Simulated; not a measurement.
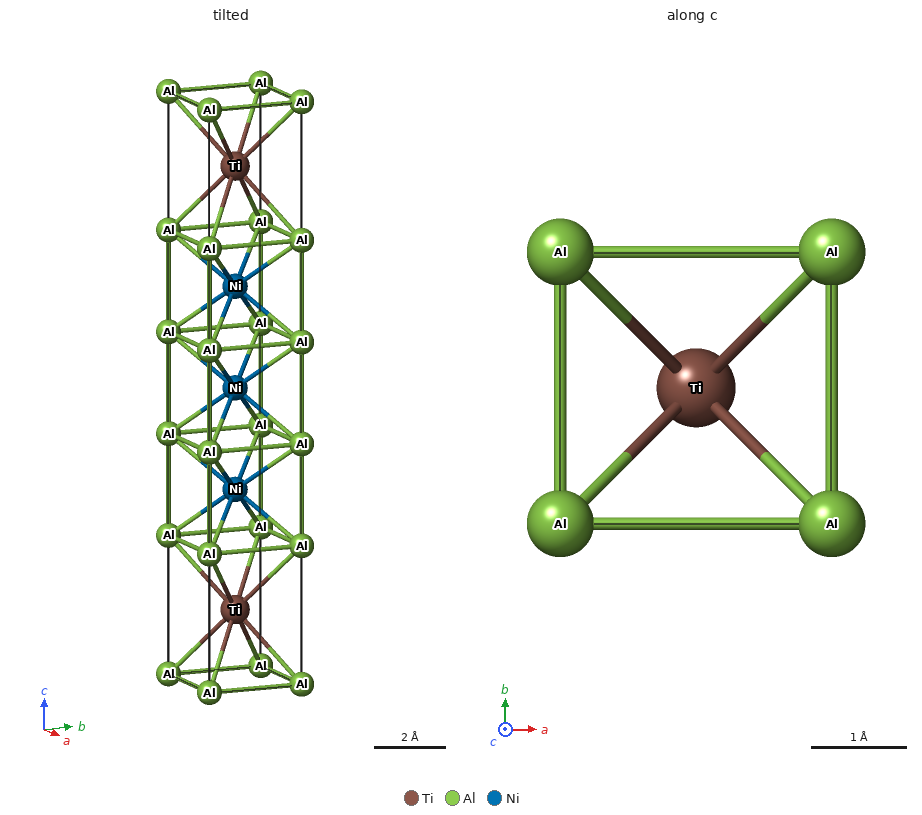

Drawn in the ball-and-stick manner and seen slightly off an axis and along the c axis. The parallelepiped is the conventional unit cell. Cell: a = 2.86 Å, b = 2.86 Å, c = 16.85 Å, α = 90.00°, β = 90.00°, γ = 90.00°.

Its origin is a structure type filled with these elements by a generator (whether the compound takes this form wasn't checked). Earlier steps of the study, as a rule a relaxation of our own, may have changed the cell and positions, so they can lie some per cent off the listed ones. It went into a calculation with the program.

Q: What can be read from this drawing?

A: It has the composition Ti2Al5Ni3. The structure has P4/mmm (No. 123) symmetry and a primitive tetragonal lattice. It has 10 atoms to the cell (2 Ti, 5 Al, 3 Ni). Coordination numbers (contacts within bonding distance): Ti 12, Al 12 to 14 (mean 13.2) and Ni 8.

Setup: unnamed code, DFT PBE, scalar-relativistic, plane waves, PAW; a basis cut at 420 eV, k-point mesh 14×14×4, Gaussian smearing of 0.1 eV, no spin polarisation (a spin-restricted run, not always the ground state).

Q: Classify it as metallic or gapped, with the value.

A: A metal: bands cross the Fermi level.

Q: What are the atomic charges by Bader's partition?

A: Ti +0.67 e; Al -0.68 to +1.69 e; Ni -1.75 to -1.67 e.

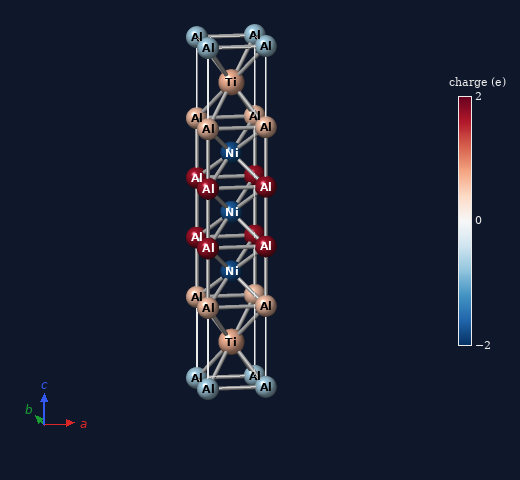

The atoms coloured by those charges. The run's cell of 10 atoms is drawn.

Q: Does this geometry sit at a stationary point of the energy?

A: Yes. All forces vanish to within 0.01 eV/Å. The pressure is 0.0 GPa, close to zero.

Run time: the PBE single point behind this (10 atoms in its input) took 1.9 min of wall time on 4 threads of Intel Xeon at 2.5 GHz (Skylake/Cascade Lake), with a peak memory of 1.3 GiB. The command was `dft run input.yaml --threads 4 --pin off --max-ram 8192MiB --backend cpu --events-out ev --progress --plain --runs-dir out`. The host was shared, and the program was a development build.
